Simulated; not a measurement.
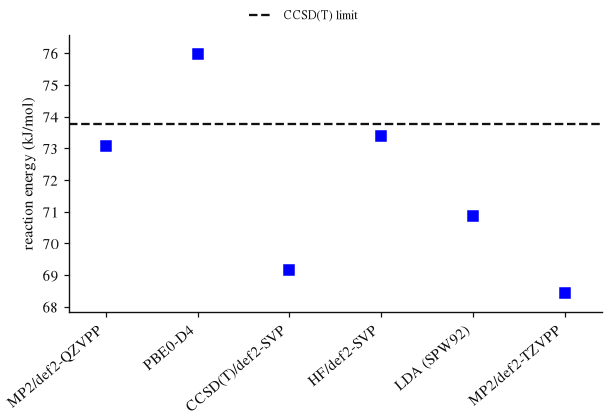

Electronic reaction energy of SnGeH₅Cl ([Cl][SnH2][GeH3]) + CH₇NSi (CN[SiH3]) → CH₉GeNSi ([SiH3]N[CH2][GeH3]) + SnH₃Cl ([Cl][SnH3]) (SMILES in brackets) at several levels (functionals in def2-TZVPP unless a basis is named), isolated molecules at PBE0-D4 triple-zeta geometries, minima by their frequencies, no zero-point or thermal terms. The line is frozen-core CCSD(T) at the basis limit (MP2 extrapolated from triple and quadruple zeta, plus CCSD(T) less MP2 in a smaller set). The distance of MP2/def2-QZVPP, CCSD(T)/def2-SVP, HF/def2-SVP and MP2/def2-TZVPP to the limit includes basis error. Core potentials past Kr. The limit lies 7.6 kJ/mol from CCSD(T)/def2-TZVPP, so the line itself is uncertain by a part of that.

**What range do the values span, the line included?**

From 68.4 kJ/mol (MP2/def2-TZVPP) to 76.0 kJ/mol (PBE0-D4).

**Give the values.**

| level | kJ/mol | less CCSD(T) limit |
| --- | --- | --- |
| MP2/def2-QZVPP | 73.1 | −0.7 |
| PBE0-D4 | 76.0 | 2.2 |
| CCSD(T)/def2-SVP | 69.2 | −4.6 |
| HF/def2-SVP | 73.4 | −0.4 |
| LDA (SPW92) | 70.9 | −2.9 |
| MP2/def2-TZVPP | 68.4 | −5.3 |
| CCSD(T) limit | 73.8 | 0.0 |

Known limits of this run: no scalar relativity up to krypton; outer-core shells are correlated without core-valence functions, which makes the correlated values less sure; spin-orbit coupling is left out, and with Sn it can shift these values; one conformer of each flexible molecule.
